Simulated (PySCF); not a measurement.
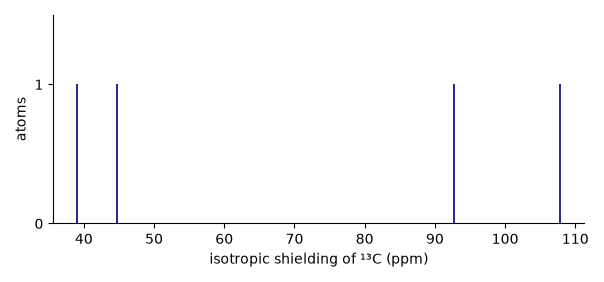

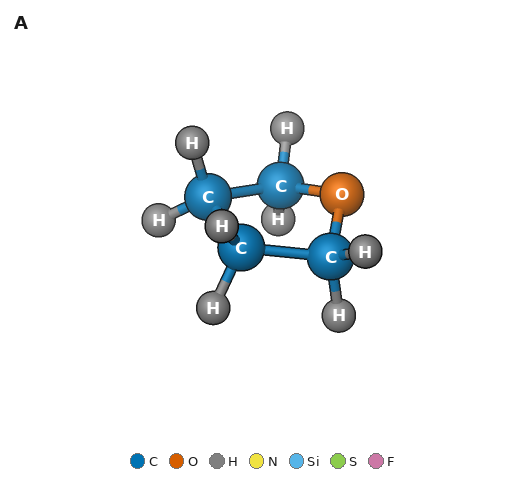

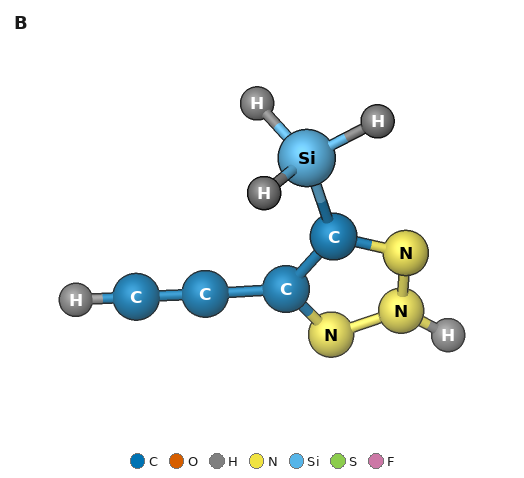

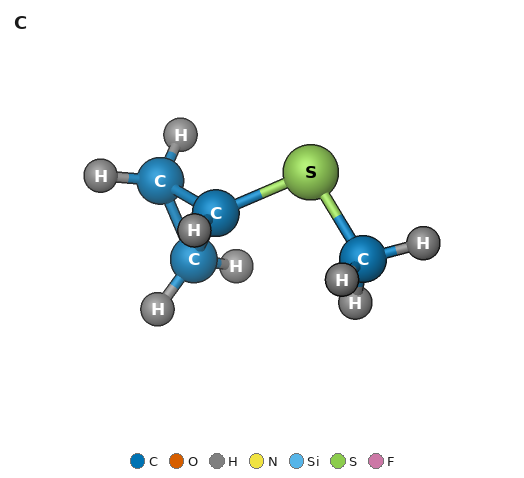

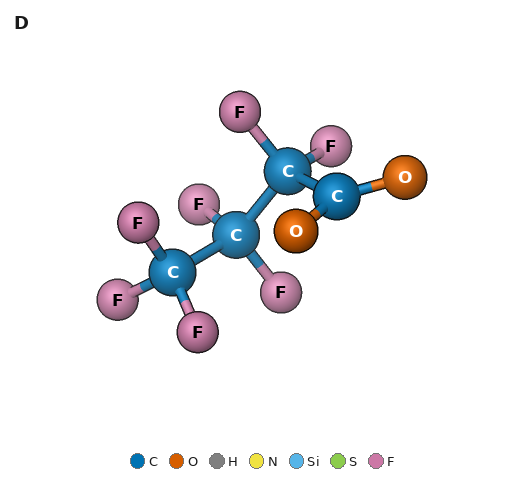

The sticks are computed shieldings of one of the molecules, for one fixed geometry (GFN2-xTB) with near-equal lines merged to their mean. Low shielding means a high chemical shift. Method: GIAO PBE0/pcSseg-1 NMR shielding, non-relativistic, gas phase (PySCF 2.14.0).

> Which molecule gives this pattern?

B, `C#Cc1n[nH]nc1[SiH3]`. Its 4 C atoms give lines at 39.1, 44.7, 92.8, 107.9 ppm.

The geometry is semi-empirical. Around Si such bond lengths and angles can be off by a tenth of an ångström or more and by several degrees, and values that hang on the shape move with them.

Time and hardware: 4 timed runs behind this (PBE0/pcSseg-1 NMR shielding; inputs of 13 atoms) took 11 to 22 s of wall time each, on 1 to 2 threads of various Intel Xeon processors. The hosts were shared with other jobs.
